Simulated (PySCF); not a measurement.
**MgSiH$_{4}$SO: property calculation**

The run: property calculation of MgSiH$_{4}$SO. Method and program: HF/6-31+G*, RHF (PySCF 2.14.0).

The geometry comes from this level: PBE0-D4/def2-TZVP.

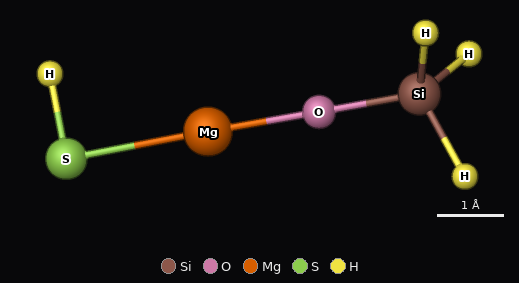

**Figure 1.** The structure (ball-and-stick view, seen at a tilt). Sticks mark near contacts.

Summary:

```tsv
quantity	value
outcome	converged
total energy	−963.352064 hartree
basis functions	92
HOMO	−10.05 eV
LUMO	0.19 eV
dipole moment	0.88 D
hardware	1 thread of Arm Neoverse V1, 24 GiB of memory available, shared host
wall time	2.7 s
peak memory	0.19 GiB
```

Input (run.py):
```python
import numpy
from pyscf import gto, scf, lo

molecule = gto.M(
    atom='start.xyz',
    max_memory=1860,
    basis='6-31+g*',
    verbose=3,
    charge=0,
)

myscf = molecule.RHF()
myscf.conv_tol = 1e-10
myscf.kernel()
if not myscf.converged:
    myscf = myscf.newton().run(myscf.mo_coeff, myscf.mo_occ)

e_tot = myscf.e_tot
print('Final energy', e_tot)
dip = myscf.dip_moment()
pop, q = myscf.mulliken_pop()
quad = myscf.quad_moment()
occ = myscf.mo_coeff[:, myscf.mo_occ > 0]
iaos = lo.vec_lowdin(lo.iao.iao(molecule, occ), myscf.get_ovlp())
c = iaos.T @ myscf.get_ovlp() @ occ
pop_iao, q_iao = scf.hf.mulliken_pop(lo.iao.reference_mol(molecule), (c * myscf.mo_occ[myscf.mo_occ > 0]) @ c.T, numpy.eye(c.shape[0]), verbose=0)
print('IAO charges', numpy.round(q_iao, 4))
```

File start.xyz:
```
8

Si     0.259100     1.761000    -0.527300
O      0.177300     0.230100    -0.026300
Mg     0.081500    -1.466100     0.525900
S     -0.009100    -3.627500     1.242200
H      0.050200     1.860600    -2.001600
H     -0.780700     2.603500     0.133200
H      1.589800     2.361500    -0.218400
H     -1.275900    -3.780300     0.816500
```

Run as:
```bash
OMP_NUM_THREADS=1 python run.py
```

Log:
```
converged SCF energy = -963.352063622655
Final energy -963.3520636226554
Dipole moment(X, Y, Z, Debye): -0.83002, -0.09773, -0.28174
 ** Mulliken pop  **
pop of  0 Si 1s           1.99965
pop of  0 Si 2s           1.99865
pop of  0 Si 3s           0.83223
pop of  0 Si 4s           0.48946
pop of  0 Si 5s          -0.02938
pop of  0 Si 2px          1.99182
pop of  0 Si 2py          1.99147
pop of  0 Si 2pz          1.99178
pop of  0 Si 3px          0.61150
pop of  0 Si 3py          0.46317
pop of  0 Si 3pz          0.59562
pop of  0 Si 4px          0.02701
pop of  0 Si 4py          0.00527
pop of  0 Si 4pz          0.02382
pop of  0 Si 5px          0.04367
pop of  0 Si 5py          0.00173
pop of  0 Si 5pz          0.03940
pop of  0 Si 3dxy         0.08085
pop of  0 Si 3dyz         0.05109
pop of  0 Si 3dz^2        0.07835
pop of  0 Si 3dxz         0.02045
pop of  0 Si 3dx2-y2      0.05591
pop of  1 O 1s            1.99790
pop of  1 O 2s            0.85142
pop of  1 O 3s            1.05578
pop of  1 O 4s           -0.34454
pop of  1 O 2px           0.98887
pop of  1 O 2py           0.93153
pop of  1 O 2pz           0.98398
pop of  1 O 3px           0.78971
pop of  1 O 3py           0.64502
pop of  1 O 3pz           0.77485
pop of  1 O 4px           0.08122
pop of  1 O 4py          -0.19390
pop of  1 O 4pz           0.05241
pop of  1 O 3dxy          0.00078
pop of  1 O 3dyz          0.00148
pop of  1 O 3dz^2         0.00070
pop of  1 O 3dxz          0.00008
pop of  1 O 3dx2-y2       0.00225
pop of  2 Mg 1s           1.99981
pop of  2 Mg 2s           1.99728
pop of  2 Mg 3s           0.41140
pop of  2 Mg 4s           0.05533
pop of  2 Mg 5s          -0.00234
pop of  2 Mg 2px          1.99059
pop of  2 Mg 2py          1.99495
pop of  2 Mg 2pz          1.99135
pop of  2 Mg 3px          0.06197
pop of  2 Mg 3py          0.28508
pop of  2 Mg 3pz          0.10679
pop of  2 Mg 4px          0.00424
pop of  2 Mg 4py          0.07351
pop of  2 Mg 4pz          0.01534
pop of  2 Mg 5px          0.00062
pop of  2 Mg 5py          0.00225
pop of  2 Mg 5pz         -0.00041
pop of  2 Mg 3dxy         0.04406
pop of  2 Mg 3dyz         0.06801
pop of  2 Mg 3dz^2        0.02798
pop of  2 Mg 3dxz         0.00446
pop of  2 Mg 3dx2-y2      0.05930
pop of  3 S 1s            1.99970
pop of  3 S 2s            1.99833
pop of  3 S 3s            1.27452
pop of  3 S 4s            0.57763
pop of  3 S 5s            0.01981
pop of  3 S 2px           1.99130
pop of  3 S 2py           1.99250
pop of  3 S 2pz           1.99330
pop of  3 S 3px           0.87636
pop of  3 S 3py           1.03893
pop of  3 S 3pz           1.10435
pop of  3 S 4px           0.29190
pop of  3 S 4py           0.45096
pop of  3 S 4pz           0.64987
pop of  3 S 5px           0.00359
pop of  3 S 5py           0.03111
pop of  3 S 5pz           0.03140
pop of  3 S 3dxy          0.00079
pop of  3 S 3dyz          0.00235
pop of  3 S 3dz^2         0.00425
pop of  3 S 3dxz          0.00949
pop of  3 S 3dx2-y2       0.02249
pop of  4 H 1s            0.50777
pop of  4 H 2s            0.67280
pop of  5 H 1s            0.50776
pop of  5 H 2s            0.67282
pop of  6 H 1s            0.50772
pop of  6 H 2s            0.67216
pop of  7 H 1s            0.48757
pop of  7 H 2s            0.43184
 ** Mulliken atomic charges  **
charge of    0Si =      0.63648
charge of    1O =     -0.61954
charge of    2Mg =      0.80843
charge of    3S =     -0.36494
charge of    4H =     -0.18056
charge of    5H =     -0.18057
charge of    6H =     -0.17988
charge of    7H =      0.08059
Traceless quadrupole moment (Debye*A):

IAO charges [ 1.0555 -1.2874  1.6303 -0.8045 -0.2168 -0.2168 -0.2162  0.0559]
```

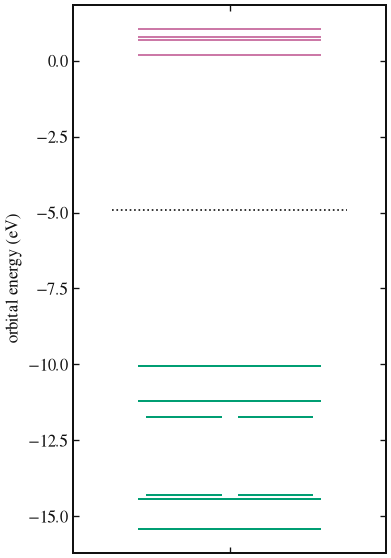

**Figure 2.** Orbital energies near the frontier; the dotted line parts filled from empty levels, and levels within 0.02 eV of each other stand side by side. Highest filled −10.05 eV, lowest empty 0.19 eV, 10.24 eV apart.
